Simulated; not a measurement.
Geometry relaxation of SiH5F

- system: SiH5F
- method: RHF/def2-SVPD

The input holds or restrains some coordinates. It belongs to a series of runs on one base structure; here: pulled along the bonds that form and break, towards end A. Figures and captions count atoms from 1; the log counts them from 0 in places.

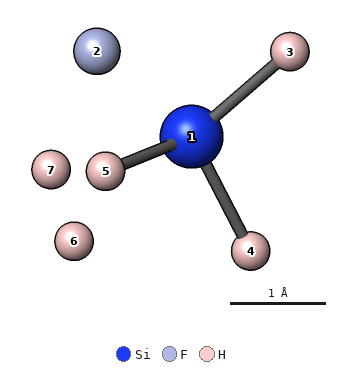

*The input geometry (ball-and-stick view, seen at a tilt; atoms are numbered from 1 in the order of the input).*

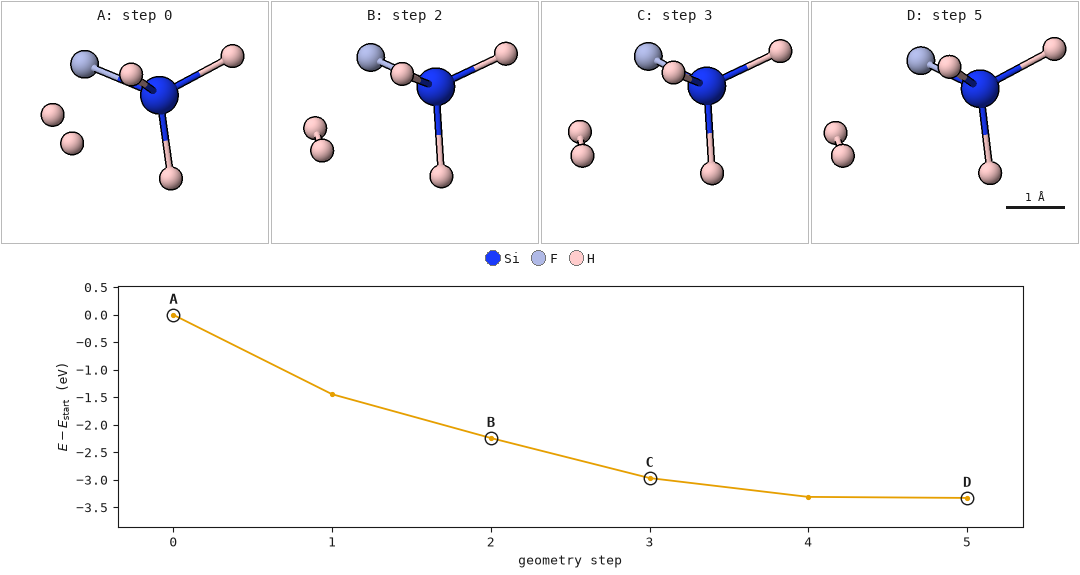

*Frames of the restrained relaxation (ball-and-stick view, seen at a tilt) above the curves, on which the letters mark them (the first geometry is step 0 here and step 1 in the log).*

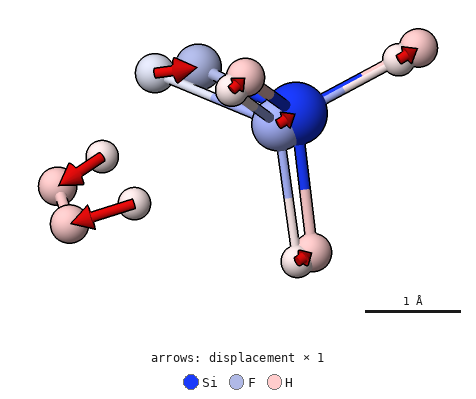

*Start (faint) and end (solid) with the displacements as red arrows, at true length (ball-and-stick view, seen at a tilt). The two geometries are laid on each other by the best rigid fit.*

H6 moves most after the best rigid fit: 0.72 Å. By element the largest moves are H 0.72 Å, F 0.48 Å, Si 0.22 Å. Distances before and after: Si1–F2 1.940 → 1.610 Å, H6–H7 1.005 → 0.711 Å, Si1–H3 1.460 → 1.484 Å. New bonds form: H6–H7 (1.01 → 0.71 Å). Among the angles that change: F2–Si1–H3 109.5° → 107.0°. Over 5 geometry steps the energy falls by 3.327 eV. The largest force component goes from 4.1 to 1.2 eV/Å. (Atoms are counted from 1 in the order of the input.)

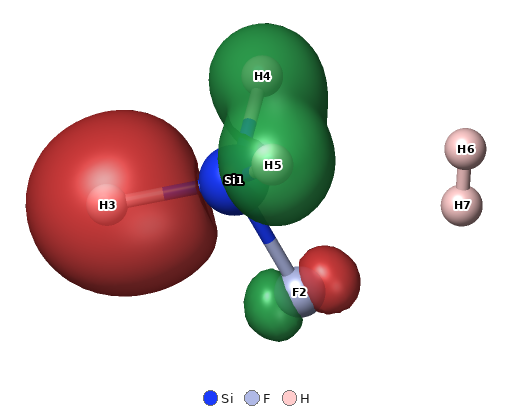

*The HOMO at ±0.15 Å⁻³ᐟ² (green and red are the two phases), seen at an oblique angle.*

It lies mainly on Si1 (40 %), H3 (35 %), H4 (10 %) and H5 (10 %). Its energy is −13.29 eV.

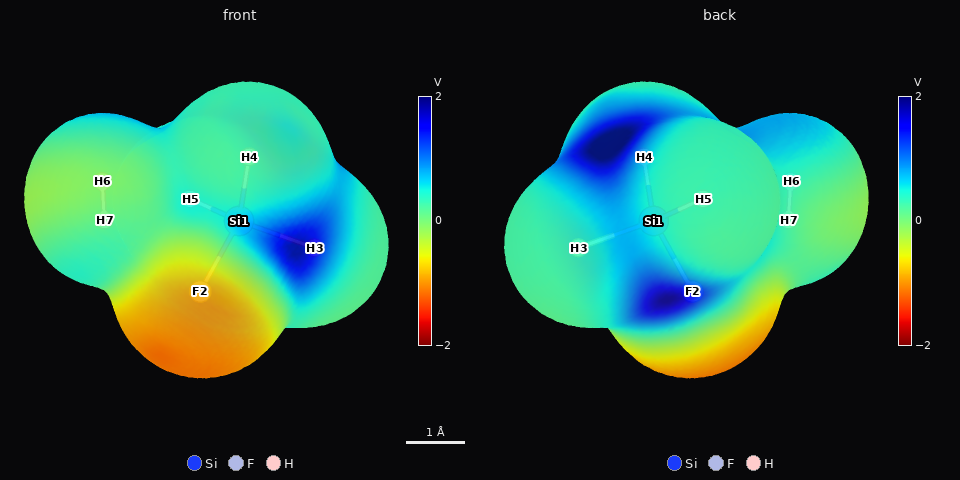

*The molecular electrostatic potential painted on the density surface at 0.002 e/bohr³, seen at a tilt and from behind; red is negative and blue positive.*

A positive charge is drawn to the negative regions and a negative charge to the positive ones.

The input and output of the run follow.

### Input
```yaml
crystal:
  periodic: [false, false, false]
  atoms:
    - { symbol: Si, position_ang: [0.0, 0.0, 0.0] }
    - { symbol: F, position_ang: [0.0, 0.0, 1.94] }
    - { symbol: H, position_ang: [1.3768, 0.0, -0.4862] }
    - { symbol: H, position_ang: [-0.6877, 1.1914, -0.4862] }
    - { symbol: H, position_ang: [-0.6877, -1.1914, -0.4862] }
    - { symbol: H, position_ang: [-1.6702, 0.0, 0.555] }
    - { symbol: H, position_ang: [-1.2655, 0.0, 1.4751] }
basis:
  gaussian: { orbitals: def2-SVPD }
hamiltonian:
  xc: hf
relax:
  f_tol: 0.15
  max_steps: 25
  restrain:
    - { distance: [0, 5], at: 2.66, k: 30.0 }
    - { distance: [6, 1], at: 2.12, k: 30.0 }
    - { distance: [0, 1], at: 1.59, k: 30.0 }
    - { distance: [6, 5], at: 0.66, k: 30.0 }
output:
  orbitals: {}
```

Launch command:
```bash
dft run input.yaml --threads 1 --pin off --max-ram 2048MiB --backend cpu --events-out ev --progress --plain --runs-dir out
```

### What the program printed
```
The last accepted step is kept in [file] (removed where the run ends without a failure and the disk answers)
Engine: dft, x86_64-unknown-linux-gnu
Functional definition: HF
  exchange = exact_x
  correlation = 0
881 factors; integrals over basis functions are off by at most 3.7e-4 eV
mean field evaluation 1: about -10637.9809 eV, gradient 2.7e1 eV
mean field evaluation 2: about -10637.9811 eV, gradient 2.7e1 eV
mean field evaluation 4: about -10639.6580 eV, gradient 2.3e0 eV
mean field evaluation 8: about -10639.6869 eV, gradient 1.8e-3 eV
mean field -10639.68688128 eV, -391.0012810482 hartree, gradient 9.0e-6 eV, S^2 0.000000; 0 other end points of the search recorded, 0 dependent functions left out
the calculation of the forces begins
reference -10639.68688128 eV, -391.0012810482 hartree; 14, 14 occupied and 73, 73 virtual orbitals, 881 factors
relax step   1: F+E_penalty+E_count = -10639.68688128 eV  Δ(F+E_penalty+E_count) = +0.000e0 eV  max|allowed force component| = 4.107e0 eV/Å  E_restraint = 24.70999384 eV  max|allowed force component, restraints' pulls added| = 2.843e1 eV/Å  Δτ_max = 0.0000 Å  (29 SCF iters, accepted)
  distance Si 0 - H 5 = 1.7600 Å
  distance H 6 - F 1 = 1.3482 Å
  distance Si 0 - F 1 = 1.9400 Å
  distance H 6 - H 5 = 1.0052 Å
these checks for a lower state are left out or cut short: starts, cluster_reference, orbital_swaps, neighbouring_geometries, increment
881 factors; integrals over basis functions are off by at most 2.8e-4 eV
mean field evaluation 16: about -10641.1293 eV, gradient 1.0e-5 eV
mean field -10641.12934219 eV, -391.0542905089 hartree, gradient 1.0e-5 eV, S^2 0.000000; 0 other end points of the search recorded, 0 dependent functions left out
the calculation of the forces begins
reference -10641.12934219 eV, -391.0542905089 hartree; 14, 14 occupied and 73, 73 virtual orbitals, 881 factors
relax step   2: F+E_penalty+E_count = -10641.12934219 eV  Δ(F+E_penalty+E_count) = -1.442e0 eV  max|allowed force component| = 3.618e0 eV/Å  E_restraint = 11.19207492 eV  max|allowed force component, restraints' pulls added| = 1.970e1 eV/Å  Δτ_max = 0.1948 Å  (27 SCF iters, accepted)
  distance Si 0 - H 5 = 2.0416 Å
  distance H 6 - F 1 = 1.6059 Å
  distance Si 0 - F 1 = 1.8647 Å
  distance H 6 - H 5 = 0.8150 Å
these checks for a lower state are left out or cut short: starts, cluster_reference, orbital_swaps, neighbouring_geometries, increment
881 factors; integrals over basis functions are off by at most 2.9e-4 eV
mean field -10641.92505238 eV, -391.0835323190 hartree, gradient 2.3e-5 eV, S^2 0.000000; 0 other end points of the search recorded, 0 dependent functions left out
the calculation of the forces begins
reference -10641.92505238 eV, -391.0835323190 hartree; 14, 14 occupied and 73, 73 virtual orbitals, 881 factors
relax step   3: F+E_penalty+E_count = -10641.92505238 eV  Δ(F+E_penalty+E_count) = -7.957e-1 eV  max|allowed force component| = 5.066e0 eV/Å  E_restraint = 2.83426695 eV  max|allowed force component, restraints' pulls added| = 1.136e1 eV/Å  Δτ_max = 0.1946 Å  (25 SCF iters, accepted)
  distance Si 0 - H 5 = 2.3068 Å
  distance H 6 - F 1 = 1.9137 Å
  distance Si 0 - F 1 = 1.7335 Å
  distance H 6 - H 5 = 0.6926 Å
these checks for a lower state are left out or cut short: starts, cluster_reference, orbital_swaps, neighbouring_geometries, increment
881 factors; integrals over basis functions are off by at most 3.2e-4 eV
mean field evaluation 32: about -10642.6525 eV, gradient 1.3e-5 eV
mean field -10642.65245852 eV, -391.1102640017 hartree, gradient 1.3e-5 eV, S^2 0.000000; 0 other end points of the search recorded, 0 dependent functions left out
the calculation of the forces begins
reference -10642.65245852 eV, -391.1102640017 hartree; 14, 14 occupied and 73, 73 virtual orbitals, 881 factors
relax step   4: F+E_penalty+E_count = -10642.65245852 eV  Δ(F+E_penalty+E_count) = -7.274e-1 eV  max|allowed force component| = 2.437e0 eV/Å  E_restraint = 0.33711528 eV  max|allowed force component, restraints' pulls added| = 4.738e0 eV/Å  Δτ_max = 0.1949 Å  (26 SCF iters, accepted)
  distance Si 0 - H 5 = 2.5246 Å
  distance H 6 - F 1 = 2.0832 Å
  distance Si 0 - F 1 = 1.6271 Å
  distance H 6 - H 5 = 0.6974 Å
these checks for a lower state are left out or cut short: starts, cluster_reference, orbital_swaps, neighbouring_geometries, increment
881 factors; integrals over basis functions are off by at most 3.5e-4 eV
mean field -10642.99517211 eV, -391.1228584937 hartree, gradient 1.2e-5 eV, S^2 0.000000; 0 other end points of the search recorded, 0 dependent functions left out
the calculation of the forces begins
reference -10642.99517211 eV, -391.1228584937 hartree; 14, 14 occupied and 73, 73 virtual orbitals, 881 factors
relax step   5: F+E_penalty+E_count = -10642.99517211 eV  Δ(F+E_penalty+E_count) = -3.427e-1 eV  max|allowed force component| = 1.393e0 eV/Å  E_restraint = 0.04916033 eV  max|allowed force component, restraints' pulls added| = 6.643e-1 eV/Å  Δτ_max = 0.1948 Å  (26 SCF iters, accepted)
  distance Si 0 - H 5 = 2.6616 Å
  distance H 6 - F 1 = 2.1503 Å
  distance Si 0 - F 1 = 1.6029 Å
  distance H 6 - H 5 = 0.7068 Å
these checks for a lower state are left out or cut short: starts, cluster_reference, orbital_swaps, neighbouring_geometries, increment
881 factors; integrals over basis functions are off by at most 4.0e-4 eV
mean field -10643.01399748 eV, -391.1235503133 hartree, gradient 6.9e-6 eV, S^2 0.000000; 0 other end points of the search recorded, 0 dependent functions left out
the calculation of the forces begins
reference -10643.01399748 eV, -391.1235503133 hartree; 14, 14 occupied and 73, 73 virtual orbitals, 881 factors
relax step   6: F+E_penalty+E_count = -10643.01399748 eV  Δ(F+E_penalty+E_count) = -1.883e-2 eV  max|allowed force component| = 1.230e0 eV/Å  E_restraint = 0.04841745 eV  max|allowed force component, restraints' pulls added| = 1.425e-1 eV/Å  Δτ_max = 0.0694 Å  (22 SCF iters, accepted)
  distance Si 0 - H 5 = 2.6709 Å
  distance H 6 - F 1 = 2.1319 Å
  distance Si 0 - F 1 = 1.6098 Å
  distance H 6 - H 5 = 0.7107 Å
881 factors; integrals over basis functions are off by at most 4.0e-4 eV
mean field -10643.01399748 eV, -391.1235503133 hartree, gradient 6.9e-6 eV, S^2 0.000000; 1 other end points of the search recorded, 0 dependent functions left out
the calculation of the forces begins
reference -10643.01399748 eV, -391.1235503133 hartree; 14, 14 occupied and 73, 73 virtual orbitals, 881 factors
Total energy: -10643.01399748 eV, -391.1235503133 hartree
Atom 0 at     0.226509    -0.000000    -0.040799 Å, force     0.337931    -0.000000    -0.730512 eV/Å
Atom 1 at     0.259961     0.000000     1.568683 Å, force     0.365721     0.000000     0.466777 eV/Å
Atom 2 at     1.636141     0.000000    -0.504691 Å, force    -0.142452     0.000000     0.068943 eV/Å
Atom 3 at    -0.466046     1.217897    -0.508076 Å, force     0.041680    -0.056654     0.038908 eV/Å
Atom 4 at    -0.466046    -1.217897    -0.508076 Å, force     0.041680     0.056654     0.038908 eV/Å
Atom 5 at    -2.252945     0.000000     0.952262 Å, force    -1.081332    -0.000000    -1.113309 eV/Å
Atom 6 at    -1.871873    -0.000000     1.552197 Å, force     0.436773     0.000000     1.230285 eV/Å
Dipole moment:    -0.028073     0.000000    -0.297282 e Å
```

### Trajectory as extended XYZ (Å, eV, eV/Å), 6 frames, from step=1 to step=6
```
7
Properties=species:S:1:pos:R:3:forces:R:3 step=1 energy=-10639.68688
Si    0.0000    0.0000    0.0000   -0.7860   0.0000   1.6971
F     0.0000    0.0000    1.9400    2.0095   0.0000  -2.3872
H     1.3768    0.0000   -0.4862    0.6382   0.0000   0.7446
H    -0.6877    1.1914   -0.4862    0.6088   0.5653  -0.4067
H    -0.6877   -1.1914   -0.4862    0.6088  -0.5653  -0.4067
H    -1.6702    0.0000    0.5550   -0.5521   0.0000   4.1073
H    -1.2655    0.0000    1.4751   -2.5272   0.0000  -3.3483
7
Properties=species:S:1:pos:R:3:forces:R:3 step=2 energy=-10641.12934
Si    0.1126    0.0000    0.0244   -3.1448   0.0000   2.5433
F     0.1199    0.0000    1.8892    1.7712   0.0000  -3.6183
H     1.4026    0.0000   -0.4848    2.1913   0.0000  -0.0934
H    -0.6730    1.1871   -0.4853    0.9731  -0.2411   0.2724
H    -0.6730   -1.1871   -0.4853    0.9731   0.2411   0.2724
H    -1.8217    0.0000    0.6774   -0.0719   0.0000   2.3122
H    -1.4018    0.0000    1.3758   -2.6921   0.0000  -1.6886
7
Properties=species:S:1:pos:R:3:forces:R:3 step=3 energy=-10641.92505
Si    0.2225    0.0000    0.0620   -5.0663   0.0000   1.6985
F     0.2656    0.0000    1.7949    0.7862   0.0000  -2.9097
H     1.4525    0.0000   -0.4954    3.1347   0.0000  -0.7543
H    -0.6532    1.1737   -0.4712    1.3657  -0.6096   0.6586
H    -0.6532   -1.1737   -0.4712    1.3657   0.6096   0.6586
H    -1.9767    0.0000    0.7583   -1.8067   0.0000  -1.4671
H    -1.5919    0.0000    1.3342    0.2207   0.0000   2.1155
7
Properties=species:S:1:pos:R:3:forces:R:3 step=4 energy=-10642.65246
Si    0.2465    0.0000    0.0618   -2.4374   0.0000  -0.8711
F     0.3474    0.0000    1.6858    0.3691   0.0000  -0.3512
H     1.5416    0.0000   -0.5189    1.2187   0.0000  -0.1957
H    -0.5998    1.1549   -0.4443    0.9168  -0.1903   0.4556
H    -0.5998   -1.1549   -0.4443    0.9168   0.1903   0.4556
H    -2.1614    0.0000    0.8205   -1.5924   0.0000  -1.3052
H    -1.7087    0.0000    1.3511    0.6084   0.0000   1.8121
7
Properties=species:S:1:pos:R:3:forces:R:3 step=5 energy=-10642.99517
Si    0.2320    0.0000   -0.0236    0.0755   0.0000  -0.6956
F     0.3001    0.0000    1.5779    0.3816   0.0000   0.7585
H     1.6052    0.0000   -0.5313    0.2506   0.0000  -0.0394
H    -0.4819    1.2010   -0.4554   -0.0366   0.2235  -0.1063
H    -0.4819   -1.2010   -0.4554   -0.0366  -0.2235  -0.1063
H    -2.2596    0.0000    0.9122   -1.2078   0.0000  -1.2036
H    -1.8483    0.0000    1.4870    0.5732   0.0000   1.3926
7
Properties=species:S:1:pos:R:3:forces:R:3 step=6 energy=-10643.01400
Si    0.2265    0.0000   -0.0408    0.3379   0.0000  -0.7305
F     0.2600    0.0000    1.5687    0.3657   0.0000   0.4668
H     1.6361    0.0000   -0.5047   -0.1425   0.0000   0.0689
H    -0.4660    1.2179   -0.5081    0.0417  -0.0567   0.0389
H    -0.4660   -1.2179   -0.5081    0.0417   0.0567   0.0389
H    -2.2529    0.0000    0.9523   -1.0813   0.0000  -1.1133
H    -1.8719    0.0000    1.5522    0.4368   0.0000   1.2303
```

### Key numbers

| quantity | value |
| --- | --- |
| outcome | converged under the restraints of the input |
| total energy | −10643.0140 eV |
| mean-field energy | −10643.0140 eV |
| largest force (length of the vector) at the end, held atoms and coordinates included | 1.552 eV/Å |
| hardware | 1 thread of Intel Xeon @ 2.60GHz (Ice Lake), 24 GiB of memory available, shared host |
| wall time | 7.8 s |
| peak memory | 0.16 GiB |
